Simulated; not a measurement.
# LiGaI2: what a guessed cell relaxes into, part 2 of 4

Where does this trial cell of LiGaI2 go when cell and atoms are let free?

DFT PBE, scalar-relativistic, plane waves, PAW. The steps go on from the part before.

### Step 3. Rough relaxation on the coarse mesh

File input.yaml:

```yaml
crystal:
  lattice:
    - [-2.70582933, 2.70582933, 4.64489074]
    - [2.70582933, -2.70582933, 4.64489074]
    - [2.70582933, 2.70582933, -4.64489074]
  atoms:
    - { symbol: Li, position: [0.5, 0.5, 0.0] }
    - { symbol: Ga, position: [0.0, 0.0, 0.0] }
    - { symbol: I, position: [0.2370046, 0.2370046, 0.0] }
    - { symbol: I, position: [0.7629954, 0.7629954, 0.0] }
basis:
  ecutwfc: 420
kpoints:
  mp_grid: { grid: [4, 4, 4] }
hamiltonian:
  xc: pbe
scf:
  occupations: { method: gaussian, width: 0.1 }
  lower_state_search: "off"
output:
  forces: true
  stress: true
  eigenvalues: true
relax:
  adjacent_minimum: "off"
  f_tol: 0.04
  max_steps: 70
  cell: { stress_tol: 0.4 }
```

Command:

```sh
$ dft run input.yaml --threads 1 --pin off --max-ram 2560MiB --backend cpu --events-out ev --progress --plain --runs-dir out
```

The program printed:

```text
Warning: RAYON_NUM_THREADS=1 ignored (pool sized by the plan → 1); use --threads N
Engine: dft, x86_64-unknown-linux-gnu
Pseudopotentials: kind: paw
Pseudopotential: Li, paw, valence charge 3, recommended cutoff 420 eV (normal), Li.paw
Pseudopotential: Ga, paw, valence charge 13, recommended cutoff 420 eV (normal), Ga.paw
Pseudopotential: I, paw, valence charge 17, recommended cutoff 420 eV (normal), I.paw
Functional definition: PBE
  parameter kappa = 0.804
  parameter beta = 0.06672455060314922
  exchange = pbe_x(kappa = kappa, mu = beta*pi^2/3)
  correlation = pbe_c(beta = beta)
Crystal: 4 atoms, lattice volume = 136.030 Å³
Basis set: ecut = 420 eV, 2655 PW (Γ), exchange–correlation on 90×90×90 points (8 copies of the dense FFT grid, shifted against one another)
Bands: 30, of which v1, the nominal top of the filled ones, is band 25 counted from 1 (24 counted from 0)
Symmetry: 16 space group operations
Space group: I4/mmm (ITA 139), of the structure as read, at distance tolerance 5.1e-5 Å
k-points: 13 of 64
Non-local potential: Li, projectors of the file, l = 0: 3, l = 1: 2, l = 2: 1
Non-local potential: Ga, projectors of the file, l = 0: 2, l = 1: 2, l = 2: 3, l = 3: 1
Non-local potential: I, projectors of the file, l = 0: 2, l = 1: 2, l = 2: 2, l = 3: 2
PAW form: soft (Blöchl's): semilocal exchange-correlation on the pseudo side does not see the compensation charge
PAW one-centre angular grid: Li, 110 points (default); XC on 64 Gauss nodes
PAW one-centre angular grid: Ga, 590 points (default); XC on 64 Gauss nodes
PAW one-centre angular grid: I, 590 points (default); XC on 64 Gauss nodes
Initial density: superposition of atomic densities (neutral atoms: chi_scale 0, normalization atom), corrected by the library's trained network
Initial wavefunctions: pseudopotential atomic-orbital guess
Functional: x = pbe(κ = 0.804, μ = 0.2195149727645171), c = pbe(β = 0.06672455060314922)
SCF iter   1: F=—  HF=-19010.474616 eV  |F-HF|=—  |Δ(HF+E_count)|=         —  Δρ=2.94e-3  dr2=2.74e-2  ethr=1.77e-3  ⟨swp⟩=7.4  Hψ=2031  notcnv=0
preconditioner: auto → LDOS  [metal: Δε(μ)=0.096 eV  Ē_g=12.706 eV  σ=0.100 eV  W_gap=0.44  n_scr=22 (ndim 8)  ℏωp=16.8 eV  f_vac=0.130  D(μ)=4.52/eV (n_scr^D=34)  β→1.0]
SCF iter   2: F=—  HF=-19010.473525 eV  |F-HF|=—  |Δ(HF+E_count)|=   1.09e-3  Δρ=1.91e-3  dr2=9.28e-3  ethr=5.49e-5  ⟨swp⟩=2.1  Hψ=644  notcnv=0  defer=3
SCF iter   3: F=—  HF=-19010.474064 eV  |F-HF|=—  |Δ(HF+E_count)|=   5.40e-4  Δρ=1.37e-3  dr2=4.99e-3  ethr=1.86e-5  ⟨swp⟩=2.8  Hψ=702  notcnv=0  defer=3
SCF iter   4: F=—  HF=-19010.472859 eV  |F-HF|=—  |Δ(HF+E_count)|=   1.20e-3  Δρ=9.52e-4  dr2=1.23e-3  ethr=9.97e-6  ⟨swp⟩=2.6  Hψ=725  notcnv=0  defer=3
SCF iter   5: F=—  HF=-19010.472397 eV  |F-HF|=—  |Δ(HF+E_count)|=   4.62e-4  Δρ=2.92e-4  dr2=2.60e-4  ethr=2.45e-6  ⟨swp⟩=2.0  Hψ=550  notcnv=0  defer=3
SCF iter   6: F=—  HF=-19010.472380 eV  |F-HF|=—  |Δ(HF+E_count)|=   1.66e-5  Δρ=1.49e-4  dr2=3.72e-5  ethr=5.20e-7  ⟨swp⟩=3.0  Hψ=862  notcnv=0  defer=3
SCF iter   7: F=—  HF=-19010.472425 eV  |F-HF|=—  |Δ(HF+E_count)|=   4.49e-5  Δρ=4.09e-5  dr2=4.37e-6  ethr=7.43e-8  ⟨swp⟩=2.0  Hψ=698  notcnv=0  defer=3
SCF iter   8: F=—  HF=-19010.472429 eV  |F-HF|=—  |Δ(HF+E_count)|=   3.44e-6  Δρ=8.77e-6  dr2=2.09e-7  ethr=8.73e-9  ⟨swp⟩=2.0  Hψ=497  notcnv=0  defer=3
SCF iter   9: F=-19010.472429 eV  HF=-19010.472429 eV  |F-HF|=2.91e-11  |Δ(HF+E_count)|=   9.31e-8  Δρ=1.61e-6  dr2=7.27e-9  ethr=2.00e-10  ⟨swp⟩=9.4  Hψ=1866  notcnv=0
SCF 1 converged in 9 iterations: F = -19010.472429 eV  dr2 = 7.27e-9
relax step   1: F+E_penalty+E_count = -19010.47242883 eV  Δ(F+E_penalty+E_count) = +0.000e0 eV  max|allowed force component| = 5.959e0 eV/Å  Δτ_max = 0.0000 Å  P = +14.271 GPa  Ω = 136.030 Å³  (9 SCF iters, dr2 threshold 1.00e-7 eV, accepted)
Crystal: 4 atoms, lattice volume = 143.537 Å³
Basis set: ecut = 420 eV, 2817 PW (Γ), exchange–correlation on 90×90×90 points (8 copies of the dense FFT grid, shifted against one another)
Initial density: handed on by an earlier stage of this run
Initial wavefunctions: those handed on with the density
iter 1 solved again at ethr=6.79e-4 eV; its pass at ethr=3.10e-3 eV (dr2=3.39e-1 eV) is discarded
SCF iter   1: F=—  HF=-19013.058905 eV  |F-HF|=—  |Δ(HF+E_count)|=         —  Δρ=1.26e-2  dr2=3.45e-1  ethr=6.79e-4  ⟨swp⟩=1.1  Hψ=2414  notcnv=0
preconditioner: auto → Resta (q_TF=auto, 2.289 Å⁻¹)  ε∞=2.8  [insulator: Δε(μ)=0.267 eV  Ē_g=12.382 eV  σ=0.100 eV  W_gap=0.83  n_scr=30 (ndim 8)  ℏωp=16.4 eV  f_vac=0.118  D(μ)=0.79/eV (n_scr^D=0)  ε∞_Penn≈2.8]
SCF iter   2: F=—  HF=-19012.990357 eV  |F-HF|=—  |Δ(HF+E_count)|=   6.85e-2  Δρ=6.55e-3  dr2=9.14e-2  ethr=6.79e-4  ⟨swp⟩=2.5  Hψ=468  notcnv=0
SCF iter   3: F=—  HF=-19012.988509 eV  |F-HF|=—  |Δ(HF+E_count)|=   1.85e-3  Δρ=1.57e-3  dr2=5.39e-3  ethr=1.83e-4  ⟨swp⟩=2.0  Hψ=559  notcnv=0
SCF iter   4: F=—  HF=-19012.992283 eV  |F-HF|=—  |Δ(HF+E_count)|=   3.77e-3  Δρ=1.17e-3  dr2=1.71e-3  ethr=1.08e-5  ⟨swp⟩=2.0  Hψ=664  notcnv=0  defer=1
SCF iter   5: F=—  HF=-19012.992114 eV  |F-HF|=—  |Δ(HF+E_count)|=   1.68e-4  Δρ=2.79e-4  dr2=1.62e-4  ethr=3.42e-6  ⟨swp⟩=2.0  Hψ=559  notcnv=0  defer=1
SCF iter   6: F=—  HF=-19012.992377 eV  |F-HF|=—  |Δ(HF+E_count)|=   2.63e-4  Δρ=1.09e-4  dr2=1.77e-5  ethr=3.24e-7  ⟨swp⟩=2.0  Hψ=564  notcnv=0  defer=1
SCF iter   7: F=—  HF=-19012.992439 eV  |F-HF|=—  |Δ(HF+E_count)|=   6.16e-5  Δρ=2.07e-5  dr2=6.88e-7  ethr=3.55e-8  ⟨swp⟩=2.5  Hψ=504  notcnv=0  defer=1
SCF iter   8: F=-19012.992442 eV  HF=-19012.992442 eV  |F-HF|=2.46e-7  |Δ(HF+E_count)|=   2.90e-6  Δρ=6.94e-6  dr2=8.56e-8  ethr=8.00e-10  ⟨swp⟩=11.2  Hψ=1954  notcnv=0
SCF 2 converged in 8 iterations: F = -19012.992442 eV  dr2 = 8.56e-8
relax step   2: F+E_penalty+E_count = -19012.99244186 eV  Δ(F+E_penalty+E_count) = -2.520e0 eV  max|allowed force component| = 2.570e0 eV/Å  Δτ_max = 0.1403 Å  P = +10.099 GPa  Ω = 143.537 Å³  energy of the carried Pulay correction = -9.156e-4 eV  (8 SCF iters, dr2 threshold 4.00e-7 eV, accepted)
Crystal: 4 atoms, lattice volume = 156.246 Å³
Basis set: ecut = 420 eV, 3073 PW (Γ), exchange–correlation on 90×90×90 points (8 copies of the dense FFT grid, shifted against one another)
iter 1 solved again at ethr=2.64e-4 eV; its pass at ethr=3.10e-3 eV (dr2=1.32e-1 eV) is discarded
SCF iter   1: F=—  HF=-19014.186218 eV  |F-HF|=—  |Δ(HF+E_count)|=         —  Δρ=5.79e-3  dr2=1.35e-1  ethr=2.64e-4  ⟨swp⟩=1.1  Hψ=2455  notcnv=0
preconditioner: auto → Resta (q_TF=auto, 2.256 Å⁻¹)  ε∞=2.8  [insulator: Δε(μ)=0.618 eV  Ē_g=11.882 eV  σ=0.100 eV  W_gap=1.00  n_scr=30 (ndim 8)  ℏωp=15.7 eV  f_vac=0.204  D(μ)=0.00/eV (n_scr^D=0)  ε∞_Penn≈2.8]
SCF iter   2: F=—  HF=-19014.147066 eV  |F-HF|=—  |Δ(HF+E_count)|=   3.92e-2  Δρ=2.52e-3  dr2=2.58e-2  ethr=2.64e-4  ⟨swp⟩=2.5  Hψ=540  notcnv=0
SCF iter   3: F=—  HF=-19014.140354 eV  |F-HF|=—  |Δ(HF+E_count)|=   6.71e-3  Δρ=1.07e-3  dr2=2.03e-3  ethr=5.17e-5  ⟨swp⟩=2.0  Hψ=673  notcnv=0
SCF iter   4: F=—  HF=-19014.139758 eV  |F-HF|=—  |Δ(HF+E_count)|=   5.96e-4  Δρ=4.47e-4  dr2=5.66e-4  ethr=4.06e-6  ⟨swp⟩=2.0  Hψ=560  notcnv=0
SCF iter   5: F=—  HF=-19014.139984 eV  |F-HF|=—  |Δ(HF+E_count)|=   2.26e-4  Δρ=1.37e-4  dr2=6.59e-5  ethr=1.13e-6  ⟨swp⟩=2.0  Hψ=546  notcnv=0
SCF iter   6: F=—  HF=-19014.140098 eV  |F-HF|=—  |Δ(HF+E_count)|=   1.14e-4  Δρ=3.90e-5  dr2=4.10e-6  ethr=1.32e-7  ⟨swp⟩=2.1  Hψ=528  notcnv=0
SCF iter   7: F=—  HF=-19014.140109 eV  |F-HF|=—  |Δ(HF+E_count)|=   1.06e-5  Δρ=1.45e-5  dr2=4.20e-7  ethr=8.20e-9  ⟨swp⟩=2.0  Hψ=653  notcnv=0
SCF iter   8: F=-19014.140109 eV  HF=-19014.140109 eV  |F-HF|=5.36e-8  |Δ(HF+E_count)|=   8.45e-7  Δρ=2.96e-6  dr2=1.73e-8  ethr=8.00e-10  ⟨swp⟩=11.4  Hψ=2045  notcnv=0
SCF 3 converged in 8 iterations: F = -19014.140109 eV  dr2 = 1.73e-8
relax step   3: F+E_penalty+E_count = -19014.14010944 eV  Δ(F+E_penalty+E_count) = -1.148e0 eV  max|allowed force component| = 1.100e0 eV/Å  Δτ_max = 0.0817 Å  P = +5.688 GPa  Ω = 156.246 Å³  energy of the carried Pulay correction = -2.359e-3 eV  (8 SCF iters, dr2 threshold 4.00e-7 eV, accepted)
[... from here on, the SCF cycles and remarks between the steps are left out ...]
relax step   4: F+E_penalty+E_count = -19014.73721400 eV  Δ(F+E_penalty+E_count) = -5.971e-1 eV  max|allowed force component| = 3.319e-1 eV/Å  Δτ_max = 0.0696 Å  P = +2.451 GPa  Ω = 177.787 Å³  energy of the carried Pulay correction = -4.541e-3 eV  (7 SCF iters, dr2 threshold 4.00e-7 eV, accepted)
relax step   5: F+E_penalty+E_count = -19014.92633729 eV  Δ(F+E_penalty+E_count) = -1.891e-1 eV  max|allowed force component| = 1.225e-2 eV/Å  Δτ_max = 0.0355 Å  P = +0.560 GPa  Ω = 199.157 Å³  energy of the carried Pulay correction = -6.435e-3 eV  (7 SCF iters, dr2 threshold 4.00e-7 eV, accepted)
relax step   6: F+E_penalty+E_count = -19014.93818621 eV  Δ(F+E_penalty+E_count) = -1.185e-2 eV  max|allowed force component| = 3.392e-2 eV/Å  Δτ_max = 0.0044 Å  P = -0.106 GPa  Ω = 207.925 Å³  energy of the carried Pulay correction = -7.145e-3 eV  (6 SCF iters, dr2 threshold 4.00e-7 eV, accepted)
relax step   7: F+E_penalty+E_count = -19015.03819476 eV  Δ(F+E_penalty+E_count) = -1.000e-1 eV  max|allowed force component| = 3.358e-2 eV/Å  Δτ_max = 0.0000 Å  P = +0.878 GPa  Ω = 207.925 Å³  stress off target by 9.85e-1 GPa  SCF on the basis re-selected at this cell (its energy is not comparable with the rows above)  (8 SCF iters)
relax step   8: F+E_penalty+E_count = -19015.09708320 eV  Δ(F+E_penalty+E_count) = -5.889e-2 eV  max|allowed force component| = 3.891e-2 eV/Å  Δτ_max = 0.0025 Å  P = +0.529 GPa  Ω = 221.368 Å³  energy of the carried Pulay correction = -8.800e-4 eV  (6 SCF iters, dr2 threshold 4.00e-7 eV, accepted)
relax step   9: F+E_penalty+E_count = -19015.15647765 eV  Δ(F+E_penalty+E_count) = -5.939e-2 eV  max|allowed force component| = 2.735e-2 eV/Å  Δτ_max = 0.0062 Å  P = +0.207 GPa  Ω = 242.181 Å³  energy of the carried Pulay correction = -2.687e-3 eV  (6 SCF iters, dr2 threshold 4.00e-7 eV, accepted)
relax step  10: F+E_penalty+E_count = -19015.19057427 eV  Δ(F+E_penalty+E_count) = -3.410e-2 eV  max|allowed force component| = 3.894e-2 eV/Å  Δτ_max = 0.0030 Å  P = +0.090 GPa  Ω = 262.162 Å³  energy of the carried Pulay correction = -4.868e-3 eV  (6 SCF iters, dr2 threshold 4.00e-7 eV, accepted)
relax step  11: F+E_penalty+E_count = -19015.19246181 eV  Δ(F+E_penalty+E_count) = -1.888e-3 eV  max|allowed force component| = 6.709e-3 eV/Å  Δτ_max = 0.0092 Å  P = -0.085 GPa  Ω = 276.287 Å³  energy of the carried Pulay correction = -6.312e-3 eV  (8 SCF iters, accepted)
Basis set: ecut = 420 eV, 5415 PW (Γ), exchange–correlation on 100×100×100 points (8 copies of the dense FFT grid, shifted against one another)
iter 1 solved again at ethr=3.17e-6 eV; its pass at ethr=3.10e-3 eV (dr2=1.59e-3 eV) is discarded
SCF iter   1: F=—  HF=-19015.134531 eV  |F-HF|=—  |Δ(HF+E_count)|=         —  Δρ=1.71e-3  dr2=1.61e-3  ethr=3.17e-6  ⟨swp⟩=3.2  Hψ=2617  notcnv=0
preconditioner: auto → Resta (q_TF=auto, 2.052 Å⁻¹)  ε∞=2.1  [insulator: Δε(μ)=2.361 eV  Ē_g=11.352 eV  σ=0.100 eV  W_gap=1.00  n_scr=34 (ndim 8)  ℏωp=11.8 eV  f_vac=0.452  D(μ)=0.00/eV (n_scr^D=0)  ε∞_Penn≈2.1  vacuum switching on, ρ_ref=9.3e-3 e/Å³]
SCF iter   2: F=—  HF=-19015.185425 eV  |F-HF|=—  |Δ(HF+E_count)|=   5.09e-2  Δρ=8.70e-4  dr2=2.41e-4  ethr=3.17e-6  ⟨swp⟩=2.1  Hψ=638  notcnv=0
SCF iter   3: F=—  HF=-19015.205808 eV  |F-HF|=—  |Δ(HF+E_count)|=   2.04e-2  Δρ=4.92e-4  dr2=1.47e-4  ethr=4.82e-7  ⟨swp⟩=2.9  Hψ=676  notcnv=0
SCF iter   4: F=—  HF=-19015.218820 eV  |F-HF|=—  |Δ(HF+E_count)|=   1.30e-2  Δρ=1.38e-4  dr2=3.75e-5  ethr=2.95e-7  ⟨swp⟩=2.8  Hψ=671  notcnv=0
SCF iter   5: F=—  HF=-19015.219373 eV  |F-HF|=—  |Δ(HF+E_count)|=   5.53e-4  Δρ=5.02e-5  dr2=7.42e-6  ethr=7.49e-8  ⟨swp⟩=2.0  Hψ=558  notcnv=0
SCF iter   6: F=—  HF=-19015.219584 eV  |F-HF|=—  |Δ(HF+E_count)|=   2.10e-4  Δρ=5.44e-6  dr2=1.28e-7  ethr=1.48e-8  ⟨swp⟩=2.0  Hψ=572  notcnv=0
SCF iter   7: F=—  HF=-19015.219552 eV  |F-HF|=—  |Δ(HF+E_count)|=   3.21e-5  Δρ=2.21e-6  dr2=2.25e-8  ethr=2.56e-10  ⟨swp⟩=2.0  Hψ=572  notcnv=0
SCF iter   8: F=-19015.219552 eV  HF=-19015.219552 eV  |F-HF|=7.42e-10  |Δ(HF+E_count)|=   2.91e-8  Δρ=6.54e-7  dr2=2.07e-9  ethr=5.12e-12  ⟨swp⟩=5.9  Hψ=1954  notcnv=0
SCF 12 converged in 8 iterations: F = -19015.219552 eV  dr2 = 2.07e-9
relax step  12: F+E_penalty+E_count = -19015.21955169 eV  Δ(F+E_penalty+E_count) = -2.709e-2 eV  max|allowed force component| = 5.960e-3 eV/Å  Δτ_max = 0.0000 Å  P = +0.127 GPa  Ω = 276.287 Å³  stress off target by 1.94e-1 GPa  SCF on the basis re-selected at this cell (its energy is not comparable with the rows above)  (8 SCF iters)
basis re-selected at this cell: Δ(F+E_penalty+E_count) = -2.709e-2 eV, ΔP = +0.212 GPa vs the last step (what re-selecting the basis moved, of the pressure what is left beyond the Pulay correction that the steps carried, after the strain that the cell walked since its last selection, with what the two solves' SCF thresholds leave and, on support functions, any second-order correction that the steps lacked; it is no measure of the basis error at this ecutwfc). The dense FFT grid was sized anew with the basis: this SCF ran on 50×50×50 points, the steps before it on 48×48×48, so part of this shift can come from that change (see relax.cell in the input reference). This SCF's stress stands 1.94e-1 GPa from its target on what of the cell is left free (relax.cell.stress_tol is 4.00e-1 GPa) and its largest allowed force component is 5.96e-3 eV/Å (relax.f_tol is 4.00e-2 eV/Å): within both
SCF converged after 8 iterations
Free energy (F): -19015.219552 eV
Harris-Foulkes:  -19015.219552 eV  (|F-HF|=7.42e-10)
Internal energy: -19015.219552 eV  (E = F + TS)
E sigma→0 (E₀):  -19015.219552 eV
Fermi energy:    -0.041584 eV
--- Per-component energies (eV) ---
  E_band       = -1212.531007
  E_kinetic    = 509.736842
  E_local      = -8746.331088  (includes V_loc(G=0)·N_el)
  E_nonlocal   = 205.578914
  E_hartree    = 4194.822164
  E_xc         = -334.001449
  E_vxc        = -325.378131  (∫ρ·V_xc dr)
  E_paw        = -11635.691396  (= ΣΔE_a)
  E_vpaw       = -1245.779788  (= ΣTr[D̂ρ^β])
  E_aug_tail   = -0.000130  (compensation charges beyond the density's cutoff)
  E_ewald      = -3209.333408
  E_smearing   = -0.000000  (= −TS)
  E_closure    = 0.000000  (closes the sum)
  Σ components = -19015.219552   (vs F -19015.219552, Δ=0.00e0)
--- Forces (eV/Å), atoms counted from 1 ---
  atom   1  Li    -0.00000000     0.00000000    -0.00000000
  atom   2  Ga     0.00000000     0.00000000     0.00000000
  atom   3  I      0.00000000     0.00000000     0.00596047
  atom   4  I     -0.00000000     0.00000000    -0.00596047
  max |Σ_I F_I| component: 1.30e-18 eV/Å
--- Stress (GPa, compression-positive) ---
        0.193674       0.000000       0.000000
        0.000000       0.193674      -0.000000
        0.000000       0.000000      -0.006817
  P = ⅓ Tr σ = 0.1268 GPa (1.268 kbar)
--- Band table (eV; the first three rows and the last of 13) ---
  k-point 0: bands = ["-46.6687", "-44.2649", "-44.2641", "-44.2363", "-44.2363", "-44.2363", "-44.2363", "-44.1732", "-44.1732", "-44.1732", "-44.1731", "-15.4265", "-15.4263", "-15.3567", "-15.3561", "-15.3561", "-11.8970", "-11.8326", "-5.4714", "-3.1048", "-1.8068", "-1.8068", "-1.5777", "-1.4835", "-1.4835", "1.4629", "1.4629", "3.2389", "3.7640", "5.2513"]
  k-point 1: bands = ["-46.6687", "-44.2649", "-44.2641", "-44.2363", "-44.2363", "-44.2363", "-44.2363", "-44.1732", "-44.1732", "-44.1731", "-44.1731", "-15.4265", "-15.4263", "-15.3567", "-15.3561", "-15.3561", "-11.8799", "-11.8480", "-5.4944", "-3.0759", "-1.8581", "-1.8466", "-1.5593", "-1.5264", "-1.4514", "1.3215", "1.6677", "3.7165", "3.8368", "4.6489"]
  k-point 2: bands = ["-46.6687", "-44.2649", "-44.2641", "-44.2363", "-44.2363", "-44.2363", "-44.2363", "-44.1732", "-44.1732", "-44.1731", "-44.1731", "-15.4265", "-15.4263", "-15.3567", "-15.3561", "-15.3561", "-11.8632", "-11.8627", "-5.5167", "-3.0456", "-2.1390", "-1.9074", "-1.4904", "-1.4185", "-1.2805", "1.1973", "1.8625", "3.6588", "4.3608", "4.7128"]
  k-point 12: bands = ["-46.6687", "-44.2649", "-44.2640", "-44.2363", "-44.2363", "-44.2363", "-44.2363", "-44.1732", "-44.1732", "-44.1731", "-44.1731", "-15.4265", "-15.4263", "-15.3567", "-15.3561", "-15.3561", "-11.8950", "-11.8299", "-5.5788", "-2.9917", "-2.0143", "-2.0143", "-1.4207", "-1.3373", "-1.3373", "1.9424", "1.9424", "3.4348", "3.9006", "4.3179"]
--- Relaxed structure (10 steps of the walk, 10 accepted, 2 SCFs on fresh bases) ---
  F+E_penalty+E_count = -19015.21955169 eV   max|allowed force component| = 5.960e-3 eV/Å   (the final SCF, on the basis selected at the relaxed cell)
  cell:  # Å, volume = 276.2869 Å³
    - [-3.531075443932747, 3.531075443932747, 5.5397005747678305]
    - [3.531075443932747, -3.531075443932747, 5.5397005747678305]
    - [3.531075443932747, 3.531075443932747, -5.5397005747678305]
  atoms:
    - { symbol: Li, position: [0.49999999999999994, 0.49999999999999994, -5.8688206536294117e-33] }
    - { symbol: Ga, position: [3.734691671082884e-19, 3.734691671082855e-19, -5.16297866519928e-33] }
    - { symbol: I, position: [0.2704339008099895, 0.2704339008099895, 3.9692680912509505e-33] }
    - { symbol: I, position: [0.7295660991900105, 0.7295660991900105, 2.7654856329759915e-33] }
```

It took 54 s on 1 thread of Intel Xeon 6975P-C (Granite Rapids), shared host; peak memory 0.6 GiB.

Relaxation path:

```csv
step,energy from step 1 (eV/cell),largest force component (eV/Å),pressure (GPa),volume (Å³)
1,0.0000,5.9595,14.27,136.03
2,-2.5200,2.5702,10.10,143.54
3,-3.6677,1.0999,5.69,156.25
4,-4.2648,0.3319,2.45,177.79
5,-4.4539,0.0122,0.56,199.16
6,-4.4658,0.0339,-0.11,207.92
7,-4.5658,0.0336,0.88,207.92
8,-4.6247,0.0389,0.53,221.37
9,-4.6840,0.0274,0.21,242.18
10,-4.7181,0.0389,0.09,262.16
11,-4.7200,0.0067,-0.08,276.29
12,-4.7471,0.0060,0.13,276.29
```

Step 1 is the start. Steps 7, 12 each repeat the geometry before them on a plane-wave basis chosen anew, so the energy can jump there without any move.

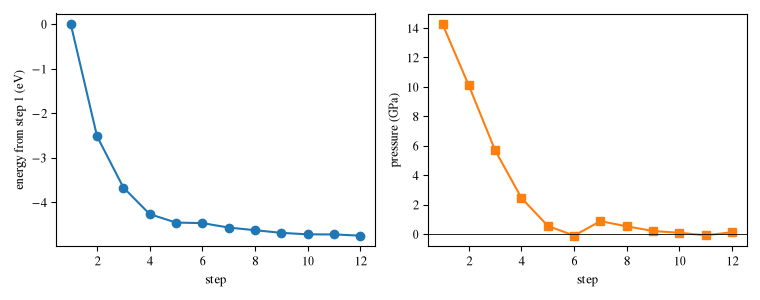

Energy and pressure along the relaxation.

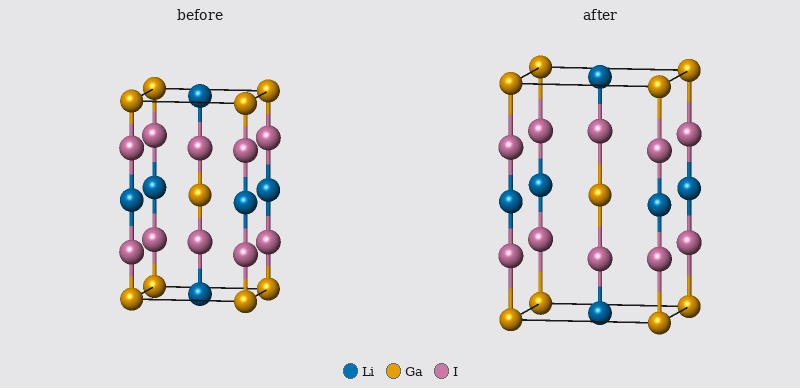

Before and after, at one scale.

Lengths and angles in the start's conventional setting:

|  | before | after | change |
| --- | --- | --- | --- |
| a (Å) | 5.412 | 7.062 | +30.5 % |
| b (Å) | 5.412 | 7.062 | +30.5 % |
| c (Å) | 9.290 | 11.079 | +19.3 % |
| volume (Å³/atom) | 34.01 | 69.07 | +103.1 % |
| shortest distance (Å) | 2.202 | 2.543 | +15.5 % |
| space group (0.01 Å) | I4/mmm | I4/mmm | same |

Forces and stress were held to the start's 16 operations: a distortion of lower symmetry was not tested.

[end of part 2 of 4]
